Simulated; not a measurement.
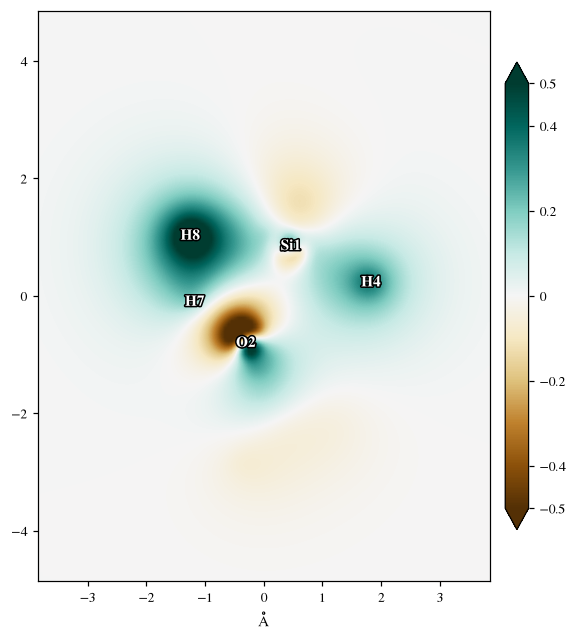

The picture shows: CH6ClOSi···H. The HOMO on the plane of atoms O2, Si1 and H4 (values in Å⁻³ᐟ²; the overall sign is arbitrary).

A transition-state structure; geometry: PBE0-D4/def2-TZVP.

These are results of RKS PBE0-D4/def2-TZVPP, not measurements.

```csv
atom,x (Å),y (Å),z (Å)
Si,-0.4919,0.6188,1.0429
O,-0.0345,0.2686,-0.6843
C,0.2485,-1.0027,-1.2681
H,-1.3850,-0.5826,1.0623
H,-1.4187,1.7401,1.3358
Cl,0.7692,0.0740,2.6001
H,0.6796,1.0897,-0.3801
H,0.7018,1.7567,0.5321
H,1.2415,-1.3438,-0.9701
H,-0.5019,-1.7116,-0.9189
H,0.1913,-0.9071,-2.3516
```

Describe this orbital and give its energy.

Answer. By Hirshfeld shares it lies mainly on H8 (about 25 %), Si1 (about 20 %), H5 (about 15 %), O2 (about 15 %), Cl6 (about 15 %) and H7 (about 5 %). Its energy is −7.62 eV.

Cost: the PBE0-D4/def2-TZVPP run behind this (11 atoms in its input) took 7.6 s on 4 threads of Intel Xeon at 2.5 GHz. The host was shared with other jobs. The program was a development build.
